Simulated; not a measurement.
# Scatterers in a linear Zr chain, part 6 of 7

Which defect blocks the current most, and in which spin?

DFT PBE, plane waves, PAW; relaxation of a chain's period (the session's first sound run).

So far, conductance of the junction (G₀): step 5 (the open system, 13 atoms, defect S placed at the side, bridge site) 0.482; step 7 (the open system, 12 atoms, defect abrupt collinear domain wall) 4.00.

### 9. Relaxation of the scattering region, 12 atoms, defect one Zr replaced by As

This step: DFT PBE, plane waves, PAW; relaxation of a junction in a chain, ends held.

System of this step: linear Zr chain, one Zr replaced by As. The cell holds 12 atoms: 11 Zr and 1 As. Its edges and angles: a = 7.500 Å, b = 7.500 Å, c = 29.454 Å, α = 90.0°, β = 90.0°, γ = 90.0°. Regions: held atoms, 7 atoms (7 Zr); free atoms, 5 atoms (4 Zr and 1 As). Vacuum lies along a and b. The structure's axis is c.

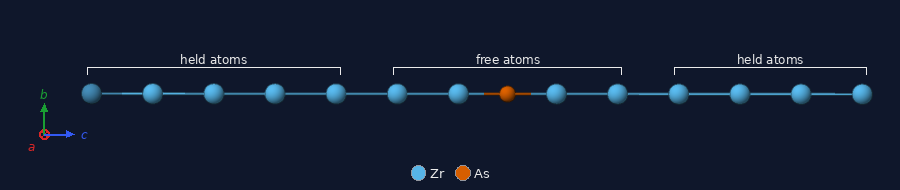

The cell of this step (zirconium blue, arsenic orange). Some periodic images of atoms are drawn too.

5 atoms at the defect are free to relax, while 7 stay where the perfect chain has them, so that the ends still repeat as a lead.

input.yaml reads:

```yaml
crystal:
  lattice:
    - [7.5, 0.0, 0.0]
    - [0.0, 7.5, 0.0]
    - [0.0, 0.0, 29.4543865615]
  atoms:
    - { symbol: Zr, position: [0.5, 0.5, 0.0], spin: 0.55 }
    - { symbol: Zr, position: [0.5, 0.5, 0.086185201], spin: 0.55 }
    - { symbol: Zr, position: [0.5, 0.5, 0.172370401], spin: 0.55 }
    - { symbol: Zr, position: [0.5, 0.5, 0.258555602], spin: 0.55 }
    - { symbol: Zr, position: [0.5, 0.5, 0.344740802], spin: 0.55 }
    - { symbol: Zr, position: [0.5, 0.5, 0.430926003], spin: 0.55 }
    - { symbol: As, position: [0.5, 0.5, 0.5] }
    - { symbol: Zr, position: [0.5, 0.5, 0.569073997], spin: 0.55 }
    - { symbol: Zr, position: [0.5, 0.5, 0.655259198], spin: 0.55 }
    - { symbol: Zr, position: [0.5, 0.5, 0.741444398], spin: 0.55 }
    - { symbol: Zr, position: [0.5, 0.5, 0.827629599], spin: 0.55 }
    - { symbol: Zr, position: [0.5, 0.5, 0.913814799], spin: 0.55 }
magnetization:
  spin_polarized: true
kpoints:
  mp_grid: { grid: [1, 1, 3] }
scf:
  occupations: { method: fermi_dirac, width: 0.05 }
hamiltonian:
  xc: pbe
relax:
  constraints: [{ sites: [0, 1, 2, 3, 9, 10, 11] }]
  f_tol: 0.03
  max_steps: 40
```

The run is started by

```sh
> dft run input.yaml --threads 4 --pin off --max-ram 8192MiB --backend cpu --events-out ev --progress --plain --runs-dir out
```

Numbers of over 12 decimals in the logs are rounded to 6 here.

The program printed:

```text
[...]
Crystal: 12 atoms, lattice volume = 1656.809 Å³
Basis set: ecut = 420 eV, 32499 PW (Γ), exchange–correlation on 108×108×400 points (8 copies of the dense FFT grid, shifted against one another)
Bands: 92, of which v1, the nominal top of the filled ones, is band 74 counted from 1 (73 counted from 0)
Symmetry: 16 space group operations
[...]
k-points: 2 of 3
[...]
Starting moments: Σ|m| = 6.05 μB on 11 of 12 sites
[...]
SCF iter   1: F=—  HF=-50830.005310 eV  |F-HF|=—  |Δ(HF+E_count)|=         —  Δρ=1.75e-2 (↑1.53e-2 ↓1.75e-2)  dr2=3.56e1  dr2_m=7.13e-2  M=4.498 μB ∫|m|=4.514 μB  β_m=0.30  ethr=3.10e-3  ⟨swp⟩=7.0  Hψ=1288  notcnv=0
[...]
SCF iter  13: F=-50834.088053 eV  HF=-50834.088054 eV  |F-HF|=6.12e-7  |Δ(HF+E_count)|=   4.32e-6  Δρ=4.41e-6 (↑4.41e-6 ↓3.22e-6)  dr2=1.12e-6  dr2_m=1.33e-7  M=4.829 μB ∫|m|=4.886 μB  ethr=1.85e-9  ⟨swp⟩=2.0  Hψ=1184  notcnv=0
SCF 1 converged in 13 iterations: F = -50834.088053 eV  dr2 = 1.12e-6
[...]
relax step   1: F+E_penalty+E_count = -50834.08805329 eV  Δ(F+E_penalty+E_count) = +0.000e0 eV  max|allowed force component| = 1.309e1 eV/Å  Δτ_max = 0.0000 Å  (13 SCF iters, dr2 threshold 2.25e-5 eV, accepted)
[...]
SCF iter  10: F=-50837.331949 eV  HF=-50837.331964 eV  |F-HF|=1.58e-5  |Δ(HF+E_count)|=   1.93e-5  Δρ=1.11e-5 (↑1.11e-5 ↓6.62e-6)  dr2=1.86e-5  dr2_m=5.13e-7  M=5.066 μB ∫|m|=5.105 μB  ethr=1.16e-8  ⟨swp⟩=2.0  Hψ=1245  notcnv=0
SCF 2 converged in 10 iterations: F = -50837.331949 eV  dr2 = 1.86e-5
relax step   2: F+E_penalty+E_count = -50837.33194871 eV  Δ(F+E_penalty+E_count) = -3.244e0 eV  max|allowed force component| = 4.191e0 eV/Å  Δτ_max = 0.1950 Å  (10 SCF iters, dr2 threshold 1.00e-4 eV, accepted)
[...]
SCF iter  11: F=-50837.894972 eV  HF=-50837.894974 eV  |F-HF|=1.32e-6  |Δ(HF+E_count)|=   1.43e-5  Δρ=8.07e-6 (↑8.07e-6 ↓4.75e-6)  dr2=3.28e-6  dr2_m=5.08e-7  M=7.215 μB ∫|m|=7.227 μB  ethr=8.94e-9  ⟨swp⟩=1.0  Hψ=1192  notcnv=0
SCF 3 converged in 11 iterations: F = -50837.894972 eV  dr2 = 3.28e-6
[...]
relax step   3: F+E_penalty+E_count = -50837.89497241 eV  Δ(F+E_penalty+E_count) = -5.630e-1 eV  max|allowed force component| = 1.214e0 eV/Å  Δτ_max = 0.1246 Å  (11 SCF iters, dr2 threshold 1.00e-4 eV, accepted)
[...]
relax step   4: F+E_penalty+E_count = -50837.95104544 eV  Δ(F+E_penalty+E_count) = -5.607e-2 eV  max|allowed force component| = 2.141e-1 eV/Å  Δτ_max = 0.0426 Å  (7 SCF iters, dr2 threshold 1.00e-4 eV, accepted)
[...]
relax step   5: F+E_penalty+E_count = -50837.95413650 eV  Δ(F+E_penalty+E_count) = -3.091e-3 eV  max|allowed force component| = 3.699e-2 eV/Å  Δτ_max = 0.0186 Å  (9 SCF iters, dr2 threshold 2.87e-6 eV, accepted)
SCF iter   1: F=—  HF=-50837.955345 eV  |F-HF|=—  |Δ(HF+E_count)|=         —  Δρ=6.81e-5 (↑6.81e-5 ↓6.17e-5)  dr2=3.12e-4  dr2_m=7.11e-6  M=7.237 μB ∫|m|=7.250 μB  β_m=0.65  ethr=1.36e-5  ⟨swp⟩=1.0  Hψ=456  notcnv=0
[...]
SCF iter  10: F=-50837.954226 eV  HF=-50837.954226 eV  |F-HF|=4.00e-8  |Δ(HF+E_count)|=   1.48e-8  Δρ=4.52e-7 (↑4.52e-7 ↓1.92e-7)  dr2=4.39e-8  dr2_m=5.87e-10  M=7.256 μB ∫|m|=7.268 μB  ethr=4.19e-11  ⟨swp⟩=2.5  Hψ=1316  notcnv=0
SCF 6 converged in 10 iterations: F = -50837.954226 eV  dr2 = 4.39e-8
relax step   6: F+E_penalty+E_count = -50837.95422561 eV  Δ(F+E_penalty+E_count) = -8.911e-5 eV  max|allowed force component| = 3.150e-3 eV/Å  Δτ_max = 0.0029 Å  (10 SCF iters, accepted)
[...]
SCF converged after 10 iterations
Magnetization: 7.2557 μB (77.1278 up, 69.8722 down)
Absolute magnetization: 7.2694 μB (∫|ρ↑−ρ↓|, with the PAW one-centre terms)
[...]
Per-site moments (μB) at R_I (Å): [(0.338604, 1.047145), (0.190969, 1.047145), (0.237842, 1.047145), (0.343675, 1.001896), (0.237712, 0.944151), (0.192762, 0.944151), (0.017830, 0.987487), (0.192762, 0.944151), (0.237712, 0.944151), (0.343675, 1.001896), (0.237842, 1.047145), (0.190969, 1.047145)]
Free energy (F): -50837.954226 eV
[...]
Internal energy: -50837.738967 eV  (E = F + TS)
E sigma→0 (E₀):  -50837.846596 eV
Entropy (-TS):   -0.215259 eV (-17.938 meV/atom)
Fermi energy:    -0.678033 eV
[...]
--- Forces (eV/Å), atoms counted from 1 ---
  atom   1  Zr     0.00000000     0.00000000     0.00000000
  atom   2  Zr     0.00000000     0.00000000    -0.03449791
  atom   3  Zr     0.00000000     0.00000000     0.14428807
  atom   4  Zr     0.00000000     0.00000000    -1.58595044
  atom   5  Zr     0.00000000     0.00000000     0.00315030
  atom   6  Zr     0.00000000     0.00000000     0.00036828
  atom   7  As     0.00000000     0.00000000     0.00000000
  atom   8  Zr     0.00000000     0.00000000    -0.00036828
  atom   9  Zr     0.00000000     0.00000000    -0.00315030
  atom  10  Zr     0.00000000     0.00000000     1.58595044
  atom  11  Zr     0.00000000     0.00000000    -0.14428807
  atom  12  Zr     0.00000000     0.00000000     0.03449791
  max |Σ_I F_I| component: 2.91e-16 eV/Å
--- Relaxed structure (6 steps of the walk, 6 accepted, 0 SCFs on fresh bases) ---
  F+E_penalty+E_count = -50837.95422561 eV   max|allowed force component| = 3.150e-3 eV/Å
  atoms:
    - { symbol: Zr, position: [0.5, 0.5, 0.0] }
    - { symbol: Zr, position: [0.5, 0.5, 0.086185] }
    - { symbol: Zr, position: [0.5, 0.5, 0.172370] }
    - { symbol: Zr, position: [0.5, 0.5, 0.258555602] }
    - { symbol: Zr, position: [0.5, 0.5, 0.341017] }
    - { symbol: Zr, position: [0.5, 0.5, 0.418725] }
    - { symbol: As, position: [0.5, 0.5, 0.5] }
    - { symbol: Zr, position: [0.5, 0.5, 0.581275] }
    - { symbol: Zr, position: [0.5, 0.5, 0.658983] }
    - { symbol: Zr, position: [0.5, 0.5, 0.741444] }
    - { symbol: Zr, position: [0.5, 0.5, 0.827630] }
    - { symbol: Zr, position: [0.5, 0.5, 0.913814799] }
```

Wall time 94 s (4 threads of Arm Neoverse V2, shared host); peak memory 3.1 GiB.

Step by step:

```tsv
step	energy less that of the first step (eV)	largest force component (eV/Å)
1	0.0000	13.0926
2	-3.2439	4.1909
3	-3.8069	1.2141
4	-3.8630	0.2141
5	-3.8661	0.0370
6	-3.8662	0.0032
```

Forces are held to the 16 operations that the run works with; a distortion that breaks them can't arise in this run.

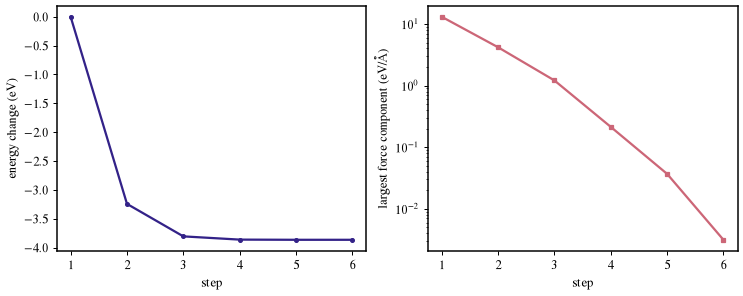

Energy and largest force along the relaxation.

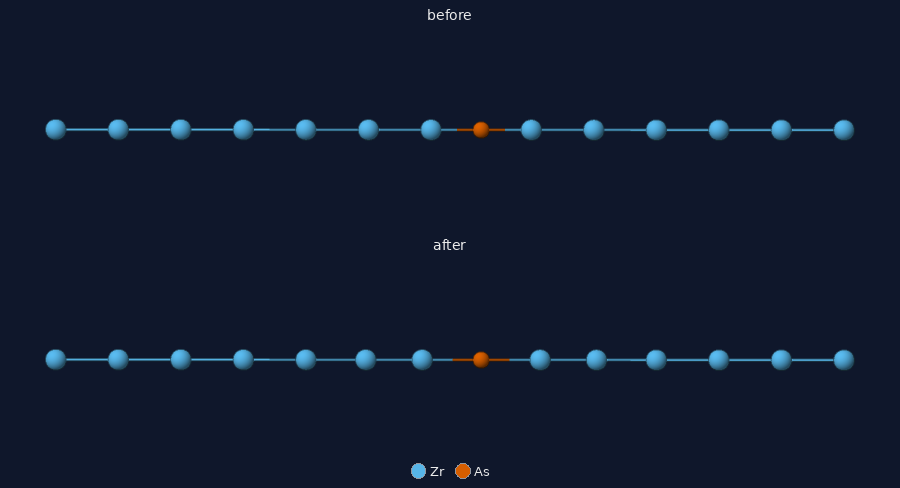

Before and after, at one scale.

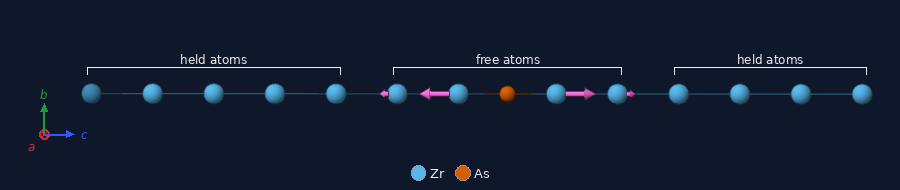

Displacements in the relaxation, exaggerated; the longest in the cell stands for 0.36 Å. Some periodic images of atoms are drawn too.

The atoms that moved most (Å):

```tsv
atom	dx	dy	dz	length
Zr6	0.000	0.000	-0.359	0.359
Zr8	0.000	0.000	0.359	0.359
Zr5	0.000	0.000	-0.110	0.110
Zr9	0.000	0.000	0.110	0.110
```

This step gave:

- energy at zero smearing: -50837.8466 eV
- total moment: 7.256 μB
- absolute moment: 7.269 μB

Site moment by atom:

```tsv
atom	site moment (μB)
Zr1	0.339
Zr2	0.191
Zr3	0.238
Zr4	0.344
Zr5	0.238
Zr6	0.193
As7	0.018
Zr8	0.193
Zr9	0.238
Zr10	0.344
Zr11	0.238
Zr12	0.191
```

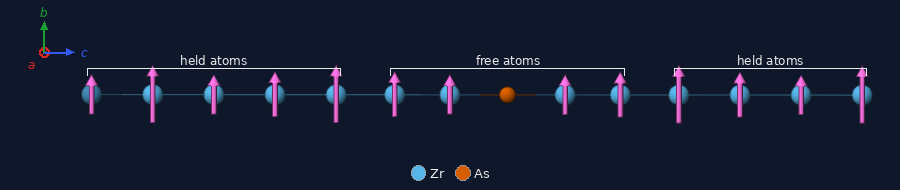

Site moment as arrows, the longest 0.344 μB. Up and down stand for the sign. Arrows give size and sign along the axis of quantisation, drawn up and down the page. Some periodic images of atoms are drawn too.

The largest force component on a free atom ends at 0.003 eV/Å, under the limit of 0.03. As ends nearest to Zr at 2.39 Å and Zr at 2.39 Å.

### 10. Transmission, 12 atoms, defect one Zr replaced by As

This step: DFT PBE, plane waves, PAW; transmission of a junction in a chain.

The transmission is computed for this geometry in the same way.

input.yaml reads:

```yaml
crystal:
  lattice:
    - [7.5, 0.0, 0.0]
    - [0.0, 7.5, 0.0]
    - [0.0, 0.0, 29.4543865615]
  atoms:
    - { symbol: Zr, position: [0.5, 0.5, 0.0], spin: 0.55 }
    - { symbol: Zr, position: [0.5, 0.5, 0.086185201], spin: 0.55 }
    - { symbol: Zr, position: [0.5, 0.5, 0.172370401], spin: 0.55 }
    - { symbol: Zr, position: [0.5, 0.5, 0.258555602], spin: 0.55 }
    - { symbol: Zr, position: [0.5, 0.5, 0.341016583], spin: 0.24 }
    - { symbol: Zr, position: [0.5, 0.5, 0.4187248818], spin: 0.19 }
    - { symbol: As, position: [0.5, 0.5, 0.5] }
    - { symbol: Zr, position: [0.5, 0.5, 0.5812751182], spin: 0.19 }
    - { symbol: Zr, position: [0.5, 0.5, 0.658983417], spin: 0.24 }
    - { symbol: Zr, position: [0.5, 0.5, 0.741444398], spin: 0.55 }
    - { symbol: Zr, position: [0.5, 0.5, 0.827629599], spin: 0.55 }
    - { symbol: Zr, position: [0.5, 0.5, 0.913814799], spin: 0.55 }
magnetization:
  spin_polarized: true
kpoints:
  mp_grid: { grid: [1, 1, 5] }
scf:
  occupations: { method: fermi_dirac, width: 0.05 }
hamiltonian:
  xc: pbe
output:
  transmission:
    e_range: [-2, 2]
    de: 0.035
    kmesh: [1, 1]
    reduced_basis: true
    leads: [[11, 0]]
  dos: { projected: true, e_range: [-4, 3] }
  write_potential: true
  write_density: true
  volumetric_format: npy
```

The program printed:

```text
[...]
Crystal: 12 atoms, lattice volume = 1656.809 Å³
Basis set: ecut = 420 eV, 32499 PW (Γ)
Bands: 92, of which v1, the nominal top of the filled ones, is band 74 counted from 1 (73 counted from 0)
Symmetry: 16 space group operations
[...]
k-points: 3 of 5
[...]
Starting moments: Σ|m| = 4.71 μB on 11 of 12 sites
[...]
SCF iter   1: F=—  HF=-50832.400403 eV  |F-HF|=—  |Δ(HF+E_count)|=         —  Δρ=1.81e-2 (↑1.61e-2 ↓1.81e-2)  dr2=4.15e1  dr2_m=1.14e-1  M=2.866 μB ∫|m|=2.901 μB  β_m=0.30  ethr=3.10e-3  ⟨swp⟩=7.0  Hψ=1879  notcnv=0
[...]
SCF iter  37: F=-50837.952889 eV  HF=-50837.952889 eV  |F-HF|=6.34e-9  |Δ(HF+E_count)|=   8.29e-9  Δρ=2.89e-7 (↑2.89e-7 ↓1.75e-7)  dr2=7.81e-9  dr2_m=2.62e-10  M=6.982 μB ∫|m|=6.998 μB  ethr=8.29e-12  ⟨swp⟩=2.8  Hψ=1088  notcnv=0
SCF 1 converged in 37 iterations: F = -50837.952889 eV  dr2 = 7.81e-9
[...]
transmission: 76 of 456 steps passed
transmission: 114 of 456 steps passed
[...]
transmission: 456 of 456 steps passed
[...]
SCF converged after 37 iterations
Magnetization: 6.9818 μB (76.9909 up, 70.0091 down)
Absolute magnetization: 6.9986 μB (∫|ρ↑−ρ↓|, with the PAW one-centre terms)
[...]
Per-site moments (μB) at R_I (Å): [(0.318659, 1.047145), (0.180529, 1.047145), (0.226512, 1.047145), (0.332223, 1.001896), (0.232251, 0.944151), (0.183681, 0.944151), (0.018820, 0.987487), (0.183681, 0.944151), (0.232251, 0.944151), (0.332223, 1.001896), (0.226512, 1.047145), (0.180529, 1.047145)]
Free energy (F): -50837.952889 eV
[...]
Internal energy: -50837.737402 eV  (E = F + TS)
E sigma→0 (E₀):  -50837.845145 eV
Entropy (-TS):   -0.215487 eV (-17.957 meV/atom)
Fermi energy:    -0.683127 eV
[...]
--- Band table (eV; the first three rows and the last of 6) ---
  k-point 0 ↑: bands = [... 70 lower, -1.1580, -1.0334, -0.9661, -0.9039, -0.8064, -0.8056, -0.7644, -0.6105, ... 14 higher]
  k-point 1 ↑: bands = [... 70 lower, -1.0295, -1.0295, -0.9652, -0.9067, -0.8047, -0.8031, -0.7662, -0.6081, ... 14 higher]
  k-point 2 ↑: bands = [... 70 lower, -0.9111, -0.8588, -0.8574, -0.8574, -0.8030, -0.7979, -0.7691, -0.6043, ... 14 higher]
  k-point 2 ↓: bands = [... 70 lower, -0.5803, -0.5470, -0.4817, -0.4215, -0.3976, -0.3313, -0.2853, -0.2853, ... 14 higher]
--- Transmission ---
  basis      : 497 plane waves across, 38 finite elements along
  points     : 1, standing for a mesh of 1 x 1
[...]
filled         : 16.7 meV under the level at which it is neutral
    channels       : 6.000000e0 up, 4.000000e0 down
[...]
junction   : crystal 0 to crystal 0, 0.57 to 27.49 Å
    transmission   : 1.763011e0 up, 1.689463e0 down
[...]
conductance    : 2.3771e14 S/m² at 300 K (2.3840e14 on every other energy)
[...]
resistance     : 2.6658e-3 Ω µm² beyond half of each lead's own
```

Wall time 2.3 min (4 threads); peak memory 3.5 GiB.

Numbers from this step:

* energy at zero smearing: -50837.8451 eV
* total moment: 6.982 μB
* absolute moment: 6.999 μB
* transmission at the energy nearest the Fermi level, spin up: 1.763
* transmission at the energy nearest the Fermi level, spin down: 1.689
* step of the lead's Hamiltonian: 157 meV
* conductance of the junction: 1.726 G₀

The transmission by energy, zero at the Fermi level:

```tsv
energy (eV)	spin up	spin down
-2.0000	0.251	0.162
-1.7550	0.327	0.152
-1.5100	1.30	0.150
-1.3700	2.58	1.97
-1.2650	2.41	1.95
-0.9850	2.40	2.83
-0.7400	2.23	2.36
-0.4950	2.13	1.79
-0.2500	2.02	1.58
-0.0050	1.76	1.69
0.2400	1.50	1.84
0.4850	1.28	1.84
0.7650	1.09	1.45
1.0100	0.947	1.14
1.2550	0.767	0.897
1.5000	0.500	0.738
1.7450	0.518	1.83
```

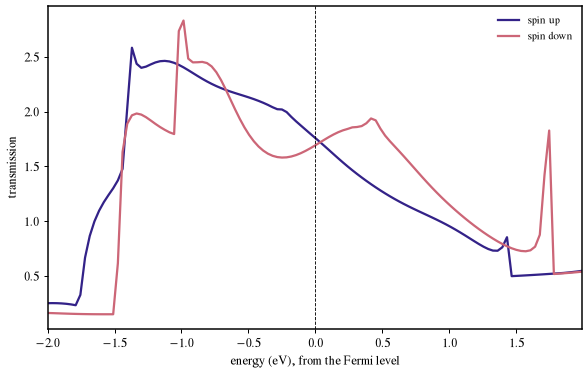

Transmission, plotted against energy.

The open channels of the lead by energy, zero at the Fermi level:

```tsv
energy (eV)	spin up	spin down
-2.000	1	1
-1.790	1	1
-1.615	3	1
-1.405	3	3
-1.195	4	3
-0.985	4	3
-0.810	4	4
-0.600	4	4
-0.390	4	4
-0.215	5	4
-0.005	6	4
0.205	6	4
0.415	6	6
0.590	6	6
0.800	6	6
1.010	6	6
1.185	6	6
1.395	6	6
1.605	4	6
1.815	4	4
```

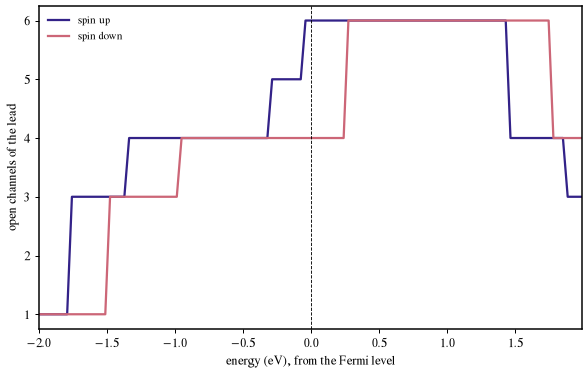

Open channels of the lead, plotted against energy.

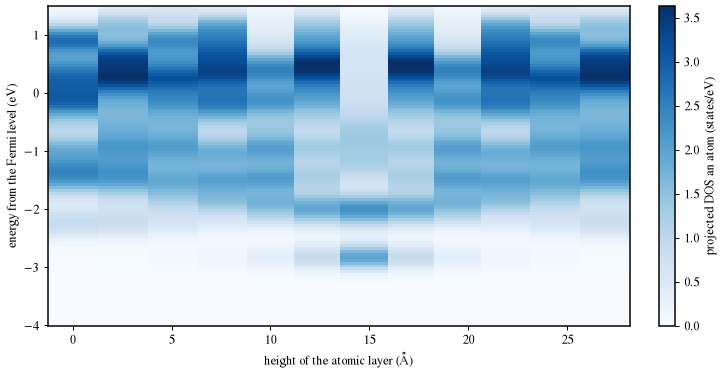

Projected DOS an atom over height of the atomic layer and energy from the Fermi level. Layers: Zr Zr Zr Zr Zr Zr As Zr Zr Zr Zr Zr (hydrogen named only where alone); broadened by a Gaussian of 0.15 eV, since few k-points sample the long cell.

The conductance is 1.73 G₀, with 6 spin-up and 4 spin-down channels open in the lead. The lead's Hamiltonian steps by 157.0 meV, which the program calls too much for a lead. The largest term of the program's error estimate is 9 %.

(Part 6 of 7 ends here.)

[Logs are printed without paths, hosts, clocks, repeated set-up lines and the standing remarks that a program may print on its own settings, such as how far it seeks lower states.]

[Hosts, paths, dates, database ids (printed as entryN), source tags and the programs' standing remarks are cut or masked in the printed files.]
